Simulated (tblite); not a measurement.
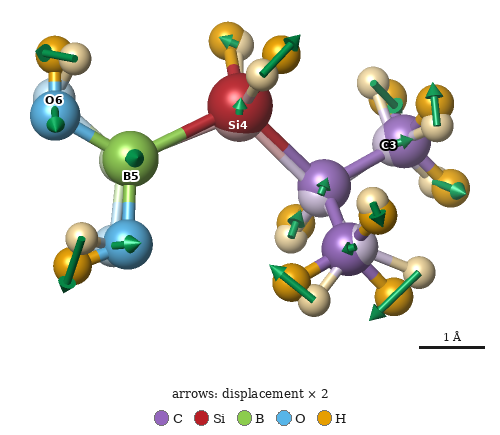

This is a relaxation of C$_{3}$H$_{11}$BO$_{2}$Si. The starting structure is drawn faded, the final one solid; green arrows show the displacements, 2 times their true length. The two geometries are superimposed by the best rigid fit.

A ball-and-stick model, seen at a tilt.

These are results of tblite 0.8.0, GFN2-xTB geometry optimisation, gas phase, not measurements. 

> What happened in the run?

The atom that moves furthest after the best rigid fit is an H atom (0.60 Å). By element the largest moves are H 0.60 Å, B 0.59 Å, O 0.54 Å, C 0.15 Å, Si 0.14 Å. Among the contacts that change: B–O 1.473 → 1.349 Å, B–O 1.461 → 1.366 Å, C–Si 1.866 → 1.914 Å, C–H 1.126 → 1.089 Å. Among the angles between lasting bonds that change: B–O–H 108.0° → 117.9°, Si–B–O 116.2° → 124.8°, B–Si–H 104.9° → 112.4°. Among other motions, groups turn about C–C by about 25°. After 102 geometry steps the energy has fallen by 41.5 kcal/mol.

Time and hardware: the GFN2-xTB geometry optimisation behind this (18 atoms in its input) needed 1.1 s of wall time on one thread of Arm Neoverse N1, with a peak memory of 0.18 GiB. The host was shared with other jobs.
